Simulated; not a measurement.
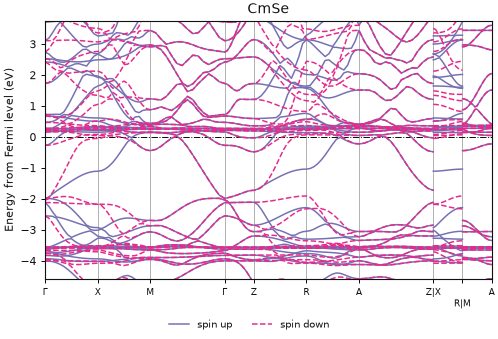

Band structure. Energies are counted from the Fermi level.

Q: What lattice type does the k path imply?

A: A primitive tetragonal lattice: the path Γ–X–M–Γ–Z–R–A–Z|X–R|M–A runs through the special points of its Brillouin zone.

Structure: CmSe, space group P4_2/mmc, 4 atoms in the cell, PtS type.

DFT PBE, scalar-relativistic, plane waves, PAW, spin-polarised, 8×8×6 k mesh, 420 eV cutoff, Gaussian smearing of 0.05 eV.

Q: Metal, semiconductor or insulator?

A: A metal: bands cross the Fermi level along this path.

Q: Are there flat bands near the Fermi level?

A: 9 bands within 1.5 eV of the Fermi level are narrower than 0.3 eV along the path; they lie between 0.0 and 0.5 eV and signal localised states.

Q: Which levels at M lie nearest to the Fermi level?

A: At M the nearest levels lie 0.45 eV below and 0.14 eV above the Fermi level.

The run may have settled in a state above the lowest, so this need not be the ground state. The structure was built from a prototype or by substitution, so it need not be a known phase. Spin-orbit coupling is left out, which matters for Cm.

Timing: the run behind this (4 atoms in its input, 2 SCF iterations) needed 82 s of wall time on 2 threads (processor not recorded). The program was a development build.
